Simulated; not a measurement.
# Nudged elastic band of AlSiH4OF

The run: nudged elastic band of AlSiH4OF. Method and program: RHF/def2-SVP.

It belongs to a series of runs on one base structure; here: band between the two ends. Figures and captions count atoms from 1; the log counts them from 0 in places.

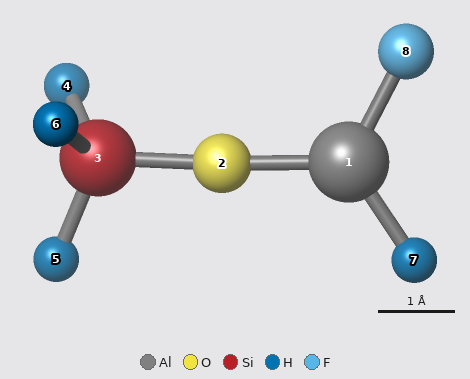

Figure 1. The input geometry (ball-and-stick view, seen on its broad side; atoms are numbered from 1 in the order of the input). Sticks mark near contacts. Bond lengths as drawn: Al–F 1.65 Å, Al–H 1.56 Å, Al–O 1.67 Å, H–Si 1.48 Å and O–Si 1.64 Å.

### Input
```yaml
crystal:
  periodic: [false, false, false]
  atoms:
    - { symbol: Al, position_ang: [0.557844, 0.098284, -0.283474] }
    - { symbol: O, position_ang: [0.143208, -0.221273, 1.306079] }
    - { symbol: Si, position_ang: [-0.347969, -0.524733, 2.838874] }
    - { symbol: H, position_ang: [-1.379665, -1.586308, 2.844436] }
    - { symbol: H, position_ang: [0.799527, -0.972337, 3.660513] }
    - { symbol: H, position_ang: [-0.915803, 0.70192, 3.44281] }
    - { symbol: H, position_ang: [2.029488, 0.11443, -0.788582] }
    - { symbol: F, position_ang: [-0.65533, 0.409317, -1.356355] }
basis:
  gaussian: { orbitals: def2-SVP }
hamiltonian:
  xc: hf
neb:
  order_check: false
  images: 7
  f_tol: 0.05
  max_iterations: 60
  final_atoms:
    - { symbol: Al, position_ang: [0.08650187, 0.32113499, -0.93743858] }
    - { symbol: O, position_ang: [0.87505466, -0.248102, 0.97224355] }
    - { symbol: Si, position_ang: [-0.13563806, -0.43817613, 2.34424797] }
    - { symbol: H, position_ang: [-1.09403484, -1.52423851, 2.11602365] }
    - { symbol: H, position_ang: [0.80702752, -0.82758016, 3.41866154] }
    - { symbol: H, position_ang: [-0.76579778, 0.84120245, 2.68513857] }
    - { symbol: H, position_ang: [1.80470973, -0.40266908, 1.07457166] }
    - { symbol: F, position_ang: [-1.3465231, 0.29772845, -0.00914737] }
  initial_path:
    images:
      - { positions_ang: [[0.557844, 0.098284, -0.283474], [0.143208, -0.221273, 1.306079], [-0.347969, -0.524733, 2.838874], [-1.379665, -1.586308, 2.844436], [0.799527, -0.972337, 3.660513], [-0.915803, 0.70192, 3.44281], [2.029488, 0.11443, -0.788582], [-0.65533, 0.409317, -1.356355]] }
      - { positions_ang: [[0.42108961, 0.07622316, -0.21221399], [0.42629142, -0.17321142, 1.36068483], [-0.27386167, -0.49645126, 2.74940109], [-1.28276514, -1.49442048, 2.56063306], [0.69749135, -1.02079446, 3.65783058], [-0.86408029, 0.73073986, 3.31119331], [1.96095872, 0.07793038, -0.53387693], [-0.85382399, 0.31928423, -1.22935094]] }
      - { positions_ang: [[0.28433523, 0.05416232, -0.14095398], [0.70937484, -0.12514984, 1.41529067], [-0.19975435, -0.46816951, 2.65992817], [-1.18586528, -1.40253297, 2.27683012], [0.59545569, -1.06925192, 3.65514815], [-0.81235758, 0.75955972, 3.17957662], [1.89242943, 0.04143075, -0.27917186], [-1.05231799, 0.22925146, -1.10234688]] }
      - { positions_ang: [[0.14758084, 0.03210147, -0.06969397], [0.99245827, -0.07708826, 1.4698965], [-0.12564702, -0.43988777, 2.57045526], [-1.08896542, -1.31064545, 1.99302718], [0.49342004, -1.11770938, 3.65246573], [-0.76063487, 0.78837958, 3.04795992], [1.82390015, 0.00493113, -0.0244668], [-1.25081198, 0.13921868, -0.97534282]] }
      - { positions_ang: [[0.01082646, 0.01004063, 0.00156603], [1.27554169, -0.02902668, 1.52450234], [-0.05153969, -0.41160602, 2.48098234], [-0.99206556, -1.21875794, 1.70922424], [0.39138438, -1.16616685, 3.64978331], [-0.70891217, 0.81719944, 2.91634323], [1.75537086, -0.03156849, 0.23023827], [-1.44930598, 0.04918591, -0.84833876]] }
      - { positions_ang: [[0.02974531, 0.08781422, -0.23318512], [1.17541993, -0.08379551, 1.38643764], [-0.07256428, -0.41824855, 2.44679875], [-1.01755788, -1.29512808, 1.81092409], [0.49529517, -1.08152017, 3.59200287], [-0.72313357, 0.82320019, 2.85854207], [1.76770558, -0.12434364, 0.44132162], [-1.42361026, 0.11132155, -0.63854091]] }
      - { positions_ang: [[0.04866416, 0.16558781, -0.46793627], [1.07529817, -0.13856434, 1.24837294], [-0.09358888, -0.42489108, 2.41261516], [-1.0430502, -1.37149823, 1.91262395], [0.59920595, -0.9968735, 3.53422243], [-0.73735497, 0.82920095, 2.8007409], [1.78004029, -0.21711879, 0.65240496], [-1.39791454, 0.17345718, -0.42874306]] }
      - { positions_ang: [[0.06758302, 0.2433614, -0.70268743], [0.97517642, -0.19333317, 1.11030825], [-0.11461347, -0.43153361, 2.37843157], [-1.06854252, -1.44786837, 2.0143238], [0.70311673, -0.91222683, 3.47644198], [-0.75157637, 0.8352017, 2.74293973], [1.79237501, -0.30989393, 0.86348831], [-1.37221882, 0.23559281, -0.21894522]] }
      - { positions_ang: [[0.08650187, 0.32113499, -0.93743858], [0.87505466, -0.248102, 0.97224355], [-0.13563806, -0.43817613, 2.34424797], [-1.09403484, -1.52423851, 2.11602365], [0.80702752, -0.82758016, 3.41866154], [-0.76579778, 0.84120245, 2.68513857], [1.80470973, -0.40266908, 1.07457166], [-1.3465231, 0.29772845, -0.00914737]] }
```

Hardware: 1 thread of Intel Xeon (Granite Rapids), 32 GiB of memory available, shared host.

Launched with:
```bash
dft run input.yaml --threads 1 --pin off --max-ram 2048MiB --backend cpu --events-out ev --progress --plain --runs-dir out
```

### Output
```
Engine: dft, x86_64-unknown-linux-gnu
Functional definition: HF
  exchange = exact_x
  correlation = 0
832 factors; integrals over basis functions are off by at most 3.9e-4 eV
mean field evaluation 1: about -19243.9634 eV, gradient 4.4e1 eV
mean field evaluation 2: about -19243.9866 eV, gradient 4.4e1 eV
mean field evaluation 4: about -19247.8606 eV, gradient 2.5e0 eV
mean field evaluation 8: about -19247.8969 eV, gradient 2.1e-4 eV
mean field -19247.89687879 eV, -707.3471636025 hartree, gradient 2.6e-5 eV, S^2 0.000000; 0 other end points of the search recorded, 0 dependent functions left out
the calculation of the forces begins
reference -19247.89687879 eV, -707.3471636025 hartree; 24, 24 occupied and 60, 60 virtual orbitals, 832 factors
835 factors; integrals over basis functions are off by at most 1.3e-3 eV
mean field evaluation 16: about -19245.9608 eV, gradient 4.1e-1 eV
mean field -19245.96812611 eV, -707.2762832488 hartree, gradient 3.2e-5 eV, S^2 0.000000; 0 other end points of the search recorded, 0 dependent functions left out
[... from here on the field's lines of each further geometry are left out, up to the last ...]
NEB iter   1: max|band force component| = 1.225e1 eV/Å  barrier→ = 6.2797 eV  barrier← = 4.3510 eV  Δτ_max = 0.1988 Å  (304 SCF iters)
NEB iter   2: max|band force component| = 5.836e0 eV/Å  barrier→ = 4.9358 eV  barrier← = 3.0070 eV  Δτ_max = 0.2000 Å  (225 SCF iters)
NEB iter   3: max|band force component| = 1.887e0 eV/Å  barrier→ = 4.1248 eV  barrier← = 2.1960 eV  Δτ_max = 0.2000 Å  (217 SCF iters)
NEB iter   4: max|band force component| = 8.893e-1 eV/Å  barrier→ = 3.9166 eV  barrier← = 1.9878 eV  Δτ_max = 0.1994 Å  (215 SCF iters)
NEB iter   5: max|band force component| = 8.041e-1 eV/Å  barrier→ = 4.1267 eV  barrier← = 2.1979 eV  Δτ_max = 0.2000 Å  (216 SCF iters)
NEB iter   6: max|band force component| = 1.885e0 eV/Å  barrier→ = 4.4013 eV  barrier← = 2.4726 eV  Δτ_max = 0.1010 Å  (218 SCF iters)
NEB iter   7: max|band force component| = 1.337e0 eV/Å  barrier→ = 4.3358 eV  barrier← = 2.4071 eV  Δτ_max = 0.1001 Å  (215 SCF iters)
NEB iter   8: max|band force component| = 8.816e-1 eV/Å  barrier→ = 4.1820 eV  barrier← = 2.2532 eV  Δτ_max = 0.0997 Å  (216 SCF iters)
NEB iter   9: max|band force component| = 8.760e-1 eV/Å  barrier→ = 4.0958 eV  barrier← = 2.1671 eV  Δτ_max = 0.0995 Å  (214 SCF iters)
NEB iter  10: max|band force component| = 7.334e-1 eV/Å  barrier→ = 3.9772 eV  barrier← = 2.0484 eV  Δτ_max = 0.0994 Å  (218 SCF iters)
NEB iter  11: max|band force component| = 9.004e-1 eV/Å  barrier→ = 3.7303 eV  barrier← = 1.8015 eV  Δτ_max = 0.0504 Å  (219 SCF iters)
NEB iter  12: max|band force component| = 6.280e-1 eV/Å  barrier→ = 3.5018 eV  barrier← = 1.5731 eV  Δτ_max = 0.0506 Å  (221 SCF iters)
NEB iter  13: max|band force component| = 2.456e0 eV/Å  barrier→ = 3.3401 eV  barrier← = 1.4114 eV  CI = image 5  Δτ_max = 0.0503 Å  (222 SCF iters)
NEB iter  14: max|band force component| = 2.754e0 eV/Å  barrier→ = 3.6007 eV  barrier← = 1.6719 eV  CI = image 5  Δτ_max = 0.1016 Å  (215 SCF iters)
NEB iter  15: max|band force component| = 1.833e0 eV/Å  barrier→ = 4.0707 eV  barrier← = 2.1420 eV  CI = image 5  Δτ_max = 0.1008 Å  (218 SCF iters)
NEB iter  16: max|band force component| = 1.235e0 eV/Å  barrier→ = 4.1314 eV  barrier← = 2.2027 eV  CI = image 5  Δτ_max = 0.1005 Å  (219 SCF iters)
NEB iter  17: max|band force component| = 5.466e-1 eV/Å  barrier→ = 4.0738 eV  barrier← = 2.1450 eV  CI = image 5  Δτ_max = 0.0811 Å  (218 SCF iters)
NEB iter  18: max|band force component| = 3.388e-1 eV/Å  barrier→ = 4.0625 eV  barrier← = 2.1337 eV  CI = image 5  Δτ_max = 0.2000 Å  (223 SCF iters)
NEB iter  19: max|band force component| = 5.831e-1 eV/Å  barrier→ = 4.0539 eV  barrier← = 2.1251 eV  CI = image 5  Δτ_max = 0.1011 Å  (215 SCF iters)
NEB iter  20: max|band force component| = 5.071e-1 eV/Å  barrier→ = 4.0445 eV  barrier← = 2.1158 eV  CI = image 5  Δτ_max = 0.0501 Å  (218 SCF iters)
NEB iter  21: max|band force component| = 2.479e-1 eV/Å  barrier→ = 4.0365 eV  barrier← = 2.1078 eV  CI = image 5  Δτ_max = 0.0503 Å  (224 SCF iters)
NEB iter  22: max|band force component| = 1.560e-1 eV/Å  barrier→ = 4.0328 eV  barrier← = 2.1040 eV  CI = image 5  Δτ_max = 0.0502 Å  (223 SCF iters)
NEB iter  23: max|band force component| = 1.563e-1 eV/Å  barrier→ = 4.0314 eV  barrier← = 2.1026 eV  CI = image 5  Δτ_max = 0.0251 Å  (224 SCF iters)
NEB iter  24: max|band force component| = 7.775e-2 eV/Å  barrier→ = 4.0305 eV  barrier← = 2.1018 eV  CI = image 5  Δτ_max = 0.0500 Å  (228 SCF iters)
NEB iter  25: max|band force component| = 5.100e-2 eV/Å  barrier→ = 4.0300 eV  barrier← = 2.1013 eV  CI = image 5  Δτ_max = 0.0500 Å  (229 SCF iters)
the calculation of the forces begins
reference -19245.88112299 eV, -707.2730859432 hartree; 24, 24 occupied and 60, 60 virtual orbitals, 836 factors
833 factors; integrals over basis functions are off by at most 1.2e-3 eV
mean field -19243.86716753 eV, -707.1990744452 hartree, gradient 5.3e-5 eV, S^2 0.000000; 1 other end points of the search recorded, 0 dependent functions left out
the calculation of the forces begins
reference -19243.86716753 eV, -707.1990744452 hartree; 24, 24 occupied and 60, 60 virtual orbitals, 833 factors
NEB iter  26: max|band force component| = 4.956e-2 eV/Å  barrier→ = 4.0297 eV  barrier← = 2.1010 eV  CI = image 5  Δτ_max = 0.0000 Å  (467 SCF iters)
```

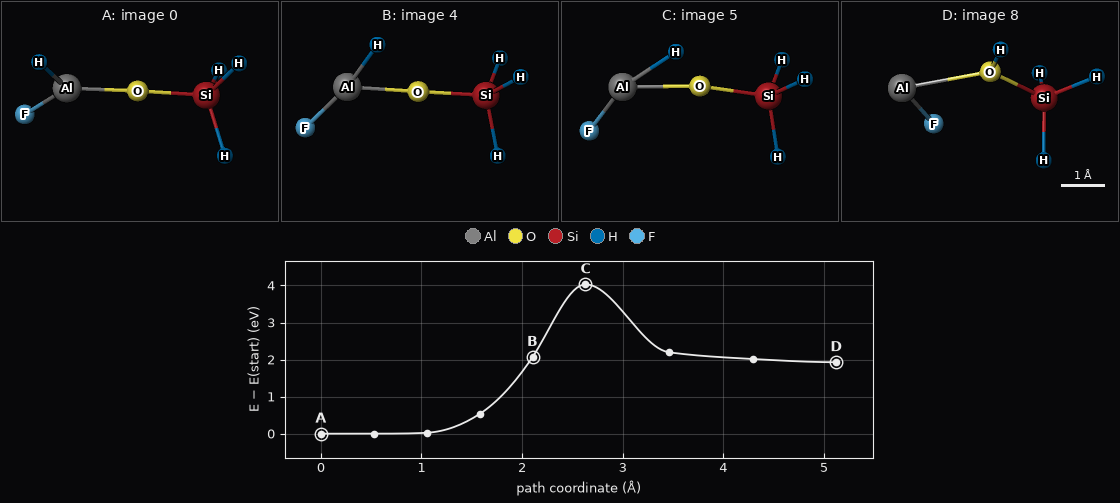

Figure 2. Images of the last band (counted from 0; ball-and-stick, seen at a tilt) above the energy along the path; the line is a cubic interpolation that uses the forces. The highest image is number 5, 4.030 eV above the start and 2.101 eV above the end (the climbing image); the end lies 1.929 eV above the start. The path is 5.12 Å long. The band converged in 26 iterations.

```
Total energy: -19243.86716753 eV, -707.1990744452 hartree
Atom 0 at     0.418129     0.193631    -0.664111 Å, force    -0.000380     0.010877    -0.002203 eV/Å
Atom 1 at     0.330280    -0.239713     1.093877 Å, force    -0.006181    -0.003981    -0.014508 eV/Å
Atom 2 at    -0.161192    -0.516877     2.675324 Å, force    -0.005307    -0.000139     0.016869 eV/Å
Atom 3 at    -0.947347    -1.765467     2.742924 Å, force     0.003304     0.000629     0.000178 eV/Å
Atom 4 at     1.048375    -0.647760     3.511547 Å, force    -0.000053     0.001586    -0.000771 eV/Å
Atom 5 at    -0.980983     0.618363     3.144052 Å, force    -0.002077     0.001410    -0.001383 eV/Å
Atom 6 at     1.455536    -0.538502     0.452465 Å, force     0.006965    -0.006652    -0.004307 eV/Å
Atom 7 at    -0.931499     0.915625    -1.291776 Å, force     0.003729    -0.003731     0.006125 eV/Å
Dipole moment:     0.114066    -0.152193     0.378259 e Å
this run last wrote the band of iteration 26 to [file]
```

### The last band as extended XYZ (Å, eV, eV/Å)
```
8
Properties=species:S:1:pos:R:3:forces:R:3 image=0 energy=-19247.89688
Al    0.5578    0.0983   -0.2835   -0.0150   0.0049  -0.0144
O     0.1432   -0.2213    1.3061    0.0074  -0.0068   0.0194
Si   -0.3480   -0.5247    2.8389   -0.0062   0.0060  -0.0113
H    -1.3797   -1.5863    2.8444    0.0002  -0.0011   0.0004
H     0.7995   -0.9723    3.6605    0.0014  -0.0007  -0.0016
H    -0.9158    0.7019    3.4428   -0.0006   0.0001   0.0003
H     2.0295    0.1144   -0.7886   -0.0012   0.0006  -0.0037
F    -0.6553    0.4093   -1.3564    0.0140  -0.0031   0.0109
8
Properties=species:S:1:pos:R:3:forces:R:3 image=1 energy=-19247.89575
Al    0.5494    0.1140   -0.2817    0.0063  -0.0119  -0.0141
O     0.1014   -0.2258    1.2947    0.0288   0.0112  -0.0003
Si   -0.3491   -0.5417    2.8368   -0.0495  -0.0227  -0.0178
H    -1.2492   -1.7167    2.8706    0.0051  -0.0099   0.0012
H     0.8441   -0.8336    3.6642   -0.0096   0.0213   0.0049
H    -1.0660    0.6205    3.4086    0.0297   0.0059   0.0115
H     1.9829   -0.1452   -0.8299   -0.0026   0.0039   0.0033
F    -0.5823    0.7477   -1.2990   -0.0083   0.0023   0.0113
8
Properties=species:S:1:pos:R:3:forces:R:3 image=2 energy=-19247.87173
Al    0.5041    0.1291   -0.2797    0.0069  -0.0031  -0.0103
O    -0.0813   -0.1033    1.2666   -0.0050  -0.0170   0.0570
Si   -0.3552   -0.5321    2.8203   -0.0342   0.0154  -0.0039
H    -1.1945   -1.7502    2.8558   -0.0301  -0.0014   0.0534
H     0.9276   -0.8204    3.5054   -0.0171   0.0105   0.0144
H    -1.0413    0.5722    3.5225   -0.0252  -0.0181   0.0711
H     1.8799   -0.4697   -0.6812    0.0432   0.0409  -0.1715
F    -0.4080    0.9937   -1.3453    0.0615  -0.0273  -0.0101
8
Properties=species:S:1:pos:R:3:forces:R:3 image=3 energy=-19247.36447
Al    0.4452    0.1685   -0.3340    0.0257  -0.1451   0.3974
O    -0.0470   -0.1027    1.2199   -0.5758   0.2181   0.1937
Si   -0.2902   -0.5361    2.7547   -0.2069   0.0208   0.2524
H    -1.1304   -1.7518    2.7583   -0.0893  -0.0506   0.2339
H     0.9741   -0.8304    3.4762   -0.0392   0.0316  -0.0442
H    -0.9682    0.6115    3.3771   -0.1440  -0.0488   0.4676
H     1.8002   -0.5727   -0.2651    0.5388   0.1721  -1.3198
F    -0.5524    1.0330   -1.3227    0.4907  -0.1981  -0.1809
8
Properties=species:S:1:pos:R:3:forces:R:3 image=4 energy=-19245.82821
Al    0.4268    0.1841   -0.4555   -0.2678  -0.3449   1.5511
O     0.1131   -0.1674    1.1585   -1.7340   0.5981   0.4711
Si   -0.2207   -0.5277    2.6919   -0.2897   0.0839   0.2150
H    -1.0316   -1.7638    2.7227   -0.0670  -0.0764   0.2184
H     1.0031   -0.7372    3.5064   -0.0385   0.0135  -0.0408
H    -0.9827    0.6180    3.2164   -0.1549  -0.0015   0.4927
H     1.6726   -0.5697    0.1286    1.7371   0.0230  -2.6502
F    -0.7493    0.9829   -1.3046    0.8149  -0.2959  -0.2573
8
Properties=species:S:1:pos:R:3:forces:R:3 image=5 energy=-19243.86717
Al    0.4181    0.1936   -0.6641   -0.0004   0.0109  -0.0022
O     0.3303   -0.2397    1.0939   -0.0062  -0.0040  -0.0145
Si   -0.1612   -0.5169    2.6753   -0.0053  -0.0001   0.0169
H    -0.9473   -1.7655    2.7429    0.0033   0.0006   0.0002
H     1.0484   -0.6478    3.5115   -0.0001   0.0016  -0.0008
H    -0.9810    0.6184    3.1441   -0.0021   0.0014  -0.0014
H     1.4555   -0.5385    0.4525    0.0070  -0.0067  -0.0043
F    -0.9315    0.9156   -1.2918    0.0037  -0.0037   0.0061
8
Properties=species:S:1:pos:R:3:forces:R:3 image=6 energy=-19245.70012
Al    0.3694    0.3061   -1.1261    0.0071   0.0747  -0.2674
O     0.5205   -0.3002    1.0527    0.1140  -0.0354  -0.0215
Si   -0.1020   -0.5061    2.6225    0.0149  -0.0023  -0.0297
H    -0.8830   -1.7542    2.6934   -0.0004   0.0120  -0.0519
H     1.0687   -0.5982    3.5197   -0.0195   0.0016   0.0151
H    -0.9383    0.6521    2.9680    0.0150   0.0250  -0.1123
H     1.4021   -0.6238    0.9057   -0.0158  -0.0664   0.2790
F    -1.2061    0.8435   -0.9717   -0.1154  -0.0092   0.1887
8
Properties=species:S:1:pos:R:3:forces:R:3 image=7 energy=-19245.88112
Al    0.2217    0.3934   -1.0510   -0.0161   0.0068   0.0102
O     0.7340   -0.3095    1.0034    0.0447  -0.0057  -0.0154
Si   -0.1111   -0.4781    2.4724   -0.0068   0.0058  -0.0226
H    -0.9347   -1.6981    2.4346   -0.0193   0.0210  -0.0477
H     0.9340   -0.6188    3.5107   -0.0294  -0.0015  -0.0008
H    -0.9222    0.7207    2.7074    0.0075   0.0235  -0.0555
H     1.6307   -0.6170    0.9987    0.0442  -0.0079   0.0186
F    -1.3210    0.6265   -0.4118   -0.0247  -0.0420   0.1132
8
Properties=species:S:1:pos:R:3:forces:R:3 image=8 energy=-19245.96813
Al    0.0865    0.3211   -0.9374   -0.0135   0.0005   0.0069
O     0.8751   -0.2481    0.9722   -0.0099  -0.0003   0.0034
Si   -0.1356   -0.4382    2.3442   -0.0020   0.0018  -0.0003
H    -1.0940   -1.5242    2.1160    0.0010  -0.0004  -0.0021
H     0.8070   -0.8276    3.4187    0.0006   0.0005  -0.0030
H    -0.7658    0.8412    2.6851    0.0013   0.0004  -0.0010
H     1.8047   -0.4027    1.0746    0.0080  -0.0014   0.0017
F    -1.3465    0.2977   -0.0091    0.0143  -0.0012  -0.0055
```

### Results in brief

| quantity | value |
| --- | --- |
| outcome | converged |
| highest image above the start | 4.030 eV |
| highest image above the end | 2.101 eV |
| wall time | 2.2 min |
| peak memory | 0.17 GiB |

### Notes

Whether the highest image is a saddle point, and of what order, was not checked.
